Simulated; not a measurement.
**Molecular dynamics of ZrH3Cl2O2F (part 1 of 4)**

ZrH3Cl2O2F, computed with RKS r2SCAN-D4/def2-SVP.

It belongs to a series of runs on one base structure; here: dynamics from the highest image of the converged band. Figures and captions count atoms from 1; the log counts them from 0 in places.

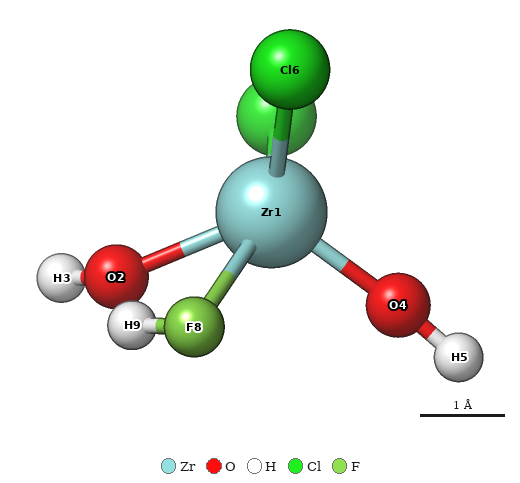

**Figure 1.** The input geometry (ball-and-stick view, seen at a tilt; atoms are numbered from 1 in the order of the input). Sticks mark near contacts. Bond lengths as drawn: Cl–Zr 2.36 to 2.37 Å, F–H 1.05 Å, F–Zr 2.28 Å, H–O 0.96 Å and O–Zr 1.89 to 2.06 Å.

## The input
```yaml
crystal:
  periodic: [false, false, false]
  atoms:
    - { symbol: Zr, position_ang: [-0.002549, 0.138769, 0.004034] }
    - { symbol: O, position_ang: [-0.270341, 0.164404, 2.043516] }
    - { symbol: H, position_ang: [-0.671385, -0.367977, 2.738399] }
    - { symbol: O, position_ang: [1.683252, -0.325587, -0.72305] }
    - { symbol: H, position_ang: [2.573526, -0.514317, -1.029217] }
    - { symbol: Cl, position_ang: [-1.164353, 1.709169, -1.325368] }
    - { symbol: Cl, position_ang: [-1.264653, -1.850152, -0.24892] }
    - { symbol: F, position_ang: [0.968868, 1.818993, 1.19767] }
    - { symbol: H, position_ang: [0.492432, 1.266997, 1.956737] }
basis:
  gaussian: { orbitals: def2-SVP }
hamiltonian:
  xc: r2scan
  dispersion: d4
md:
  timestep: 0.5
  n_steps: 124
  ensemble: nve
  temperature: 100.0
  initial_velocities: maxwell_boltzmann
  seed: 10671
```

Command:
```bash
dft run input.yaml --threads 4 --pin off --max-ram 5120MiB --backend cpu --events-out ev --progress --plain --runs-dir out
```

## Log
```
Engine: dft, aarch64-unknown-linux-gnu
Functional definition: r2SCAN
  parameter k0 = 0.174
  parameter k1 = 0.065
  parameter a1 = 4.9479
  exchange = r2scan_x(k0 = k0, k1 = k1, a1 = a1)
  correlation = r2scan_c
1276 factors; their error is unknown
mean field evaluation 1: about -33166.6867 eV, gradient 7.8e1 eV
mean field evaluation 2: about -33029.7198 eV, gradient 2.5e2 eV
mean field evaluation 4: about -33176.0692 eV, gradient 2.3e1 eV
mean field evaluation 8: about -33177.2208 eV, gradient 1.6e-1 eV
mean field evaluation 16: about -33177.1723 eV, gradient 2.8e-4 eV
mean field -33177.17233537 eV, -1219.2385950296 hartree, gradient 3.3e-5 eV, S^2 0.000000; 0 other end points of the search recorded, 0 dependent functions left out
the calculation of the forces begins
reference -33177.17237060 eV, -1219.2385963245 hartree; 37, 37 occupied and 87, 87 virtual orbitals, 1276 factors
md step     0: t =     0.00 fs  T =   100.0 K  F+E_penalty+E_count = -33177.23431162 eV  E_kin = 0.090482 eV  conserved = -33177.14382962 eV  (30 SCF iters)
these checks for a lower state are left out or cut short: starts, cluster_reference, orbital_swaps, neighbouring_geometries, increment
1276 factors; their error is unknown
mean field -33177.17152288 eV, -1219.2385651713 hartree, gradient 2.7e-5 eV, S^2 0.000000; 0 other end points of the search recorded, 0 dependent functions left out
the calculation of the forces begins
reference -33177.17155812 eV, -1219.2385664664 hartree; 37, 37 occupied and 87, 87 virtual orbitals, 1276 factors
md step     1: t =     0.50 fs  T =    99.1 K  F+E_penalty+E_count = -33177.23350824 eV  E_kin = 0.089700 eV  conserved = -33177.14380803 eV  (34 SCF iters, 3 dispersion substeps)
[... from here on the SCF iterations and repeated set-up lines of each step are left out, up to the last step ...]
md step     2: t =     1.00 fs  T =    96.9 K  F+E_penalty+E_count = -33177.23146021 eV  E_kin = 0.087710 eV  conserved = -33177.14375054 eV  (35 SCF iters, 3 dispersion substeps)
md step     3: t =     1.50 fs  T =    94.4 K  F+E_penalty+E_count = -33177.22906349 eV  E_kin = 0.085376 eV  conserved = -33177.14368763 eV  (36 SCF iters, 3 dispersion substeps)
md step     4: t =     2.00 fs  T =    92.4 K  F+E_penalty+E_count = -33177.22729358 eV  E_kin = 0.083640 eV  conserved = -33177.14365320 eV  (35 SCF iters, 3 dispersion substeps)
md step     5: t =     2.50 fs  T =    91.8 K  F+E_penalty+E_count = -33177.22668420 eV  E_kin = 0.083019 eV  conserved = -33177.14366538 eV  (35 SCF iters, 3 dispersion substeps)
md step     6: t =     3.00 fs  T =    92.1 K  F+E_penalty+E_count = -33177.22704868 eV  E_kin = 0.083332 eV  conserved = -33177.14371621 eV  (35 SCF iters, 3 dispersion substeps)
md step     7: t =     3.50 fs  T =    92.6 K  F+E_penalty+E_count = -33177.22760063 eV  E_kin = 0.083824 eV  conserved = -33177.14377689 eV  (34 SCF iters, 3 dispersion substeps)
md step     8: t =     4.00 fs  T =    92.4 K  F+E_penalty+E_count = -33177.22739611 eV  E_kin = 0.083582 eV  conserved = -33177.14381445 eV  (34 SCF iters, 3 dispersion substeps)
md step     9: t =     4.50 fs  T =    90.7 K  F+E_penalty+E_count = -33177.22584379 eV  E_kin = 0.082035 eV  conserved = -33177.14380918 eV  (35 SCF iters, 3 dispersion substeps)
md step    10: t =     5.00 fs  T =    87.6 K  F+E_penalty+E_count = -33177.22301369 eV  E_kin = 0.079250 eV  conserved = -33177.14376367 eV  (34 SCF iters, 3 dispersion substeps)
md step    11: t =     5.50 fs  T =    83.9 K  F+E_penalty+E_count = -33177.21959992 eV  E_kin = 0.075899 eV  conserved = -33177.14370077 eV  (35 SCF iters, 3 dispersion substeps)
md step    12: t =     6.00 fs  T =    80.6 K  F+E_penalty+E_count = -33177.21656824 eV  E_kin = 0.072916 eV  conserved = -33177.14365206 eV  (35 SCF iters, 3 dispersion substeps)
md step    13: t =     6.50 fs  T =    78.5 K  F+E_penalty+E_count = -33177.21466757 eV  E_kin = 0.071026 eV  conserved = -33177.14364206 eV  (34 SCF iters, 3 dispersion substeps)
md step    14: t =     7.00 fs  T =    77.8 K  F+E_penalty+E_count = -33177.21405109 eV  E_kin = 0.070376 eV  conserved = -33177.14367554 eV  (35 SCF iters, 3 dispersion substeps)
md step    15: t =     7.50 fs  T =    77.9 K  F+E_penalty+E_count = -33177.21420329 eV  E_kin = 0.070469 eV  conserved = -33177.14373441 eV  (34 SCF iters, 3 dispersion substeps)
md step    16: t =     8.00 fs  T =    77.8 K  F+E_penalty+E_count = -33177.21421803 eV  E_kin = 0.070431 eV  conserved = -33177.14378742 eV  (35 SCF iters, 3 dispersion substeps)
md step    17: t =     8.50 fs  T =    76.8 K  F+E_penalty+E_count = -33177.21328594 eV  E_kin = 0.069481 eV  conserved = -33177.14380535 eV  (32 SCF iters, 3 dispersion substeps)
md step    18: t =     9.00 fs  T =    74.5 K  F+E_penalty+E_count = -33177.21114219 eV  E_kin = 0.067365 eV  conserved = -33177.14377709 eV  (34 SCF iters, 3 dispersion substeps)
md step    19: t =     9.50 fs  T =    71.3 K  F+E_penalty+E_count = -33177.20823467 eV  E_kin = 0.064519 eV  conserved = -33177.14371614 eV  (35 SCF iters, 3 dispersion substeps)
md step    20: t =    10.00 fs  T =    68.4 K  F+E_penalty+E_count = -33177.20551254 eV  E_kin = 0.061858 eV  conserved = -33177.14365431 eV  (35 SCF iters, 3 dispersion substeps)
md step    21: t =    10.50 fs  T =    66.7 K  F+E_penalty+E_count = -33177.20393387 eV  E_kin = 0.060309 eV  conserved = -33177.14362482 eV  (35 SCF iters, 3 dispersion substeps)
md step    22: t =    11.00 fs  T =    66.7 K  F+E_penalty+E_count = -33177.20395497 eV  E_kin = 0.060312 eV  conserved = -33177.14364328 eV  (34 SCF iters, 3 dispersion substeps)
md step    23: t =    11.50 fs  T =    68.1 K  F+E_penalty+E_count = -33177.20529087 eV  E_kin = 0.061592 eV  conserved = -33177.14369862 eV  (35 SCF iters, 3 dispersion substeps)
md step    24: t =    12.00 fs  T =    70.0 K  F+E_penalty+E_count = -33177.20708412 eV  E_kin = 0.063325 eV  conserved = -33177.14375949 eV  (34 SCF iters, 3 dispersion substeps)
md step    25: t =    12.50 fs  T =    71.4 K  F+E_penalty+E_count = -33177.20838232 eV  E_kin = 0.064589 eV  conserved = -33177.14379361 eV  (34 SCF iters, 3 dispersion substeps)
md step    26: t =    13.00 fs  T =    71.7 K  F+E_penalty+E_count = -33177.20864757 eV  E_kin = 0.064864 eV  conserved = -33177.14378315 eV  (35 SCF iters, 3 dispersion substeps)
md step    27: t =    13.50 fs  T =    71.1 K  F+E_penalty+E_count = -33177.20803350 eV  E_kin = 0.064300 eV  conserved = -33177.14373359 eV  (34 SCF iters, 3 dispersion substeps)
md step    28: t =    14.00 fs  T =    70.3 K  F+E_penalty+E_count = -33177.20729789 eV  E_kin = 0.063627 eV  conserved = -33177.14367092 eV  (35 SCF iters, 3 dispersion substeps)
md step    29: t =    14.50 fs  T =    70.5 K  F+E_penalty+E_count = -33177.20740624 eV  E_kin = 0.063779 eV  conserved = -33177.14362681 eV  (34 SCF iters, 3 dispersion substeps)
md step    30: t =    15.00 fs  T =    72.3 K  F+E_penalty+E_count = -33177.20903669 eV  E_kin = 0.065413 eV  conserved = -33177.14362374 eV  (34 SCF iters, 3 dispersion substeps)
md step    31: t =    15.50 fs  T =    75.8 K  F+E_penalty+E_count = -33177.21223451 eV  E_kin = 0.068572 eV  conserved = -33177.14366267 eV  (35 SCF iters, 3 dispersion substeps)
md step    32: t =    16.00 fs  T =    80.3 K  F+E_penalty+E_count = -33177.21639749 eV  E_kin = 0.072675 eV  conserved = -33177.14372265 eV  (35 SCF iters, 3 dispersion substeps)
md step    33: t =    16.50 fs  T =    84.9 K  F+E_penalty+E_count = -33177.22060078 eV  E_kin = 0.076828 eV  conserved = -33177.14377235 eV  (34 SCF iters, 3 dispersion substeps)
md step    34: t =    17.00 fs  T =    88.8 K  F+E_penalty+E_count = -33177.22409091 eV  E_kin = 0.080308 eV  conserved = -33177.14378341 eV  (33 SCF iters, 3 dispersion substeps)
md step    35: t =    17.50 fs  T =    91.7 K  F+E_penalty+E_count = -33177.22670469 eV  E_kin = 0.082956 eV  conserved = -33177.14374913 eV  (34 SCF iters, 3 dispersion substeps)
md step    36: t =    18.00 fs  T =    94.3 K  F+E_penalty+E_count = -33177.22897994 eV  E_kin = 0.085294 eV  conserved = -33177.14368600 eV  (32 SCF iters, 3 dispersion substeps)
md step    37: t =    18.50 fs  T =    97.6 K  F+E_penalty+E_count = -33177.23189832 eV  E_kin = 0.088271 eV  conserved = -33177.14362723 eV  (34 SCF iters, 3 dispersion substeps)
md step    38: t =    19.00 fs  T =   102.5 K  F+E_penalty+E_count = -33177.23637434 eV  E_kin = 0.092769 eV  conserved = -33177.14360508 eV  (34 SCF iters, 3 dispersion substeps)
md step    39: t =    19.50 fs  T =   109.6 K  F+E_penalty+E_count = -33177.24276117 eV  E_kin = 0.099128 eV  conserved = -33177.14363287 eV  (34 SCF iters, 3 dispersion substeps)
md step    40: t =    20.00 fs  T =   118.2 K  F+E_penalty+E_count = -33177.25064848 eV  E_kin = 0.106951 eV  conserved = -33177.14369751 eV  (33 SCF iters, 3 dispersion substeps)
md step    41: t =    20.50 fs  T =   127.4 K  F+E_penalty+E_count = -33177.25906536 eV  E_kin = 0.115298 eV  conserved = -33177.14376777 eV  (34 SCF iters, 3 dispersion substeps)
md step    42: t =    21.00 fs  T =   136.1 K  F+E_penalty+E_count = -33177.26696440 eV  E_kin = 0.123152 eV  conserved = -33177.14381225 eV  (34 SCF iters, 3 dispersion substeps)
md step    43: t =    21.50 fs  T =   143.6 K  F+E_penalty+E_count = -33177.27371110 eV  E_kin = 0.129895 eV  conserved = -33177.14381585 eV  (33 SCF iters, 3 dispersion substeps)
md step    44: t =    22.00 fs  T =   149.8 K  F+E_penalty+E_count = -33177.27932221 eV  E_kin = 0.135536 eV  conserved = -33177.14378635 eV  (33 SCF iters, 3 dispersion substeps)
md step    45: t =    22.50 fs  T =   155.4 K  F+E_penalty+E_count = -33177.28435131 eV  E_kin = 0.140603 eV  conserved = -33177.14374802 eV  (34 SCF iters, 3 dispersion substeps)
md step    46: t =    23.00 fs  T =   161.1 K  F+E_penalty+E_count = -33177.28951183 eV  E_kin = 0.145784 eV  conserved = -33177.14372759 eV  (33 SCF iters, 3 dispersion substeps)
md step    47: t =    23.50 fs  T =   167.5 K  F+E_penalty+E_count = -33177.29525803 eV  E_kin = 0.151519 eV  conserved = -33177.14373869 eV  (33 SCF iters, 3 dispersion substeps)
md step    48: t =    24.00 fs  T =   174.4 K  F+E_penalty+E_count = -33177.30156227 eV  E_kin = 0.157788 eV  conserved = -33177.14377401 eV  (34 SCF iters, 3 dispersion substeps)
md step    49: t =    24.50 fs  T =   181.5 K  F+E_penalty+E_count = -33177.30801244 eV  E_kin = 0.164203 eV  conserved = -33177.14380988 eV  (34 SCF iters, 3 dispersion substeps)
md step    50: t =    25.00 fs  T =   188.3 K  F+E_penalty+E_count = -33177.31416333 eV  E_kin = 0.170343 eV  conserved = -33177.14382051 eV  (34 SCF iters, 3 dispersion substeps)
md step    51: t =    25.50 fs  T =   194.7 K  F+E_penalty+E_count = -33177.31992272 eV  E_kin = 0.176128 eV  conserved = -33177.14379481 eV  (32 SCF iters, 3 dispersion substeps)
md step    52: t =    26.00 fs  T =   201.1 K  F+E_penalty+E_count = -33177.32572352 eV  E_kin = 0.181979 eV  conserved = -33177.14374435 eV  (32 SCF iters, 3 dispersion substeps)
md step    53: t =    26.50 fs  T =   208.5 K  F+E_penalty+E_count = -33177.33235467 eV  E_kin = 0.188656 eV  conserved = -33177.14369864 eV  (33 SCF iters, 3 dispersion substeps)
md step    54: t =    27.00 fs  T =   217.5 K  F+E_penalty+E_count = -33177.34051831 eV  E_kin = 0.196829 eV  conserved = -33177.14368947 eV  (32 SCF iters, 3 dispersion substeps)
md step    55: t =    27.50 fs  T =   228.4 K  F+E_penalty+E_count = -33177.35035094 eV  E_kin = 0.206619 eV  conserved = -33177.14373158 eV  (33 SCF iters, 3 dispersion substeps)
md step    56: t =    28.00 fs  T =   240.3 K  F+E_penalty+E_count = -33177.36120034 eV  E_kin = 0.217388 eV  conserved = -33177.14381220 eV  (32 SCF iters, 3 dispersion substeps)
md step    57: t =    28.50 fs  T =   251.9 K  F+E_penalty+E_count = -33177.37182893 eV  E_kin = 0.227936 eV  conserved = -33177.14389298 eV  (33 SCF iters, 3 dispersion substeps)
md step    58: t =    29.00 fs  T =   262.0 K  F+E_penalty+E_count = -33177.38099196 eV  E_kin = 0.237061 eV  conserved = -33177.14393132 eV  (33 SCF iters, 3 dispersion substeps)
md step    59: t =    29.50 fs  T =   269.9 K  F+E_penalty+E_count = -33177.38810248 eV  E_kin = 0.244202 eV  conserved = -33177.14390020 eV  (33 SCF iters, 3 dispersion substeps)
md step    60: t =    30.00 fs  T =   276.1 K  F+E_penalty+E_count = -33177.39365022 eV  E_kin = 0.249847 eV  conserved = -33177.14380312 eV  (33 SCF iters, 3 dispersion substeps)
md step    61: t =    30.50 fs  T =   282.3 K  F+E_penalty+E_count = -33177.39914861 eV  E_kin = 0.255475 eV  conserved = -33177.14367398 eV  (33 SCF iters, 3 dispersion substeps)
md step    62: t =    31.00 fs  T =   290.7 K  F+E_penalty+E_count = -33177.40660937 eV  E_kin = 0.263046 eV  conserved = -33177.14356370 eV  (33 SCF iters, 3 dispersion substeps)
md step    63: t =    31.50 fs  T =   303.1 K  F+E_penalty+E_count = -33177.41774884 eV  E_kin = 0.274229 eV  conserved = -33177.14352009 eV  (33 SCF iters, 3 dispersion substeps)
md step    64: t =    32.00 fs  T =   320.1 K  F+E_penalty+E_count = -33177.43324412 eV  E_kin = 0.289676 eV  conserved = -33177.14356806 eV  (33 SCF iters, 3 dispersion substeps)
md step    65: t =    32.50 fs  T =   341.1 K  F+E_penalty+E_count = -33177.45235003 eV  E_kin = 0.308652 eV  conserved = -33177.14369818 eV  (33 SCF iters, 3 dispersion substeps)
md step    66: t =    33.00 fs  T =   363.8 K  F+E_penalty+E_count = -33177.47305808 eV  E_kin = 0.329191 eV  conserved = -33177.14386689 eV  (33 SCF iters, 3 dispersion substeps)
md step    67: t =    33.50 fs  T =   385.5 K  F+E_penalty+E_count = -33177.49278349 eV  E_kin = 0.348773 eV  conserved = -33177.14401058 eV  (33 SCF iters, 3 dispersion substeps)
md step    68: t =    34.00 fs  T =   403.7 K  F+E_penalty+E_count = -33177.50936219 eV  E_kin = 0.365294 eV  conserved = -33177.14406817 eV  (33 SCF iters, 3 dispersion substeps)
md step    69: t =    34.50 fs  T =   417.7 K  F+E_penalty+E_count = -33177.52198954 eV  E_kin = 0.377981 eV  conserved = -33177.14400899 eV  (33 SCF iters, 3 dispersion substeps)
md step    70: t =    35.00 fs  T =   428.6 K  F+E_penalty+E_count = -33177.53166324 eV  E_kin = 0.387807 eV  conserved = -33177.14385609 eV  (33 SCF iters, 3 dispersion substeps)
md step    71: t =    35.50 fs  T =   438.9 K  F+E_penalty+E_count = -33177.54079441 eV  E_kin = 0.397108 eV  conserved = -33177.14368631 eV  (32 SCF iters, 3 dispersion substeps)
md step    72: t =    36.00 fs  T =   451.4 K  F+E_penalty+E_count = -33177.55201104 eV  E_kin = 0.408415 eV  conserved = -33177.14359629 eV  (32 SCF iters, 3 dispersion substeps)
md step    73: t =    36.50 fs  T =   467.5 K  F+E_penalty+E_count = -33177.56668987 eV  E_kin = 0.423045 eV  conserved = -33177.14364512 eV  (33 SCF iters, 3 dispersion substeps)
md step    74: t =    37.00 fs  T =   486.6 K  F+E_penalty+E_count = -33177.58407452 eV  E_kin = 0.440261 eV  conserved = -33177.14381330 eV  (33 SCF iters, 3 dispersion substeps)
md step    75: t =    37.50 fs  T =   505.7 K  F+E_penalty+E_count = -33177.60157978 eV  E_kin = 0.457567 eV  conserved = -33177.14401266 eV  (33 SCF iters, 3 dispersion substeps)
md step    76: t =    38.00 fs  T =   521.6 K  F+E_penalty+E_count = -33177.61612463 eV  E_kin = 0.471982 eV  conserved = -33177.14414288 eV  (32 SCF iters, 3 dispersion substeps)
md step    77: t =    38.50 fs  T =   532.2 K  F+E_penalty+E_count = -33177.62567219 eV  E_kin = 0.481525 eV  conserved = -33177.14414732 eV  (33 SCF iters, 3 dispersion substeps)
md step    78: t =    39.00 fs  T =   537.2 K  F+E_penalty+E_count = -33177.63012281 eV  E_kin = 0.486089 eV  conserved = -33177.14403368 eV  (33 SCF iters, 3 dispersion substeps)
md step    79: t =    39.50 fs  T =   538.6 K  F+E_penalty+E_count = -33177.63121083 eV  E_kin = 0.487350 eV  conserved = -33177.14386098 eV  (33 SCF iters, 3 dispersion substeps)
md step    80: t =    40.00 fs  T =   539.2 K  F+E_penalty+E_count = -33177.63161532 eV  E_kin = 0.487913 eV  conserved = -33177.14370263 eV  (33 SCF iters, 3 dispersion substeps)
```

Time and hardware: the r2SCAN-D4/def2-SVP dynamics run behind this (9 atoms in its input) took 7.5 min of wall time on 4 threads of Arm Neoverse V2, with a peak memory of 0.23 GiB. The host was shared, so the time is rough. The program was a development build.
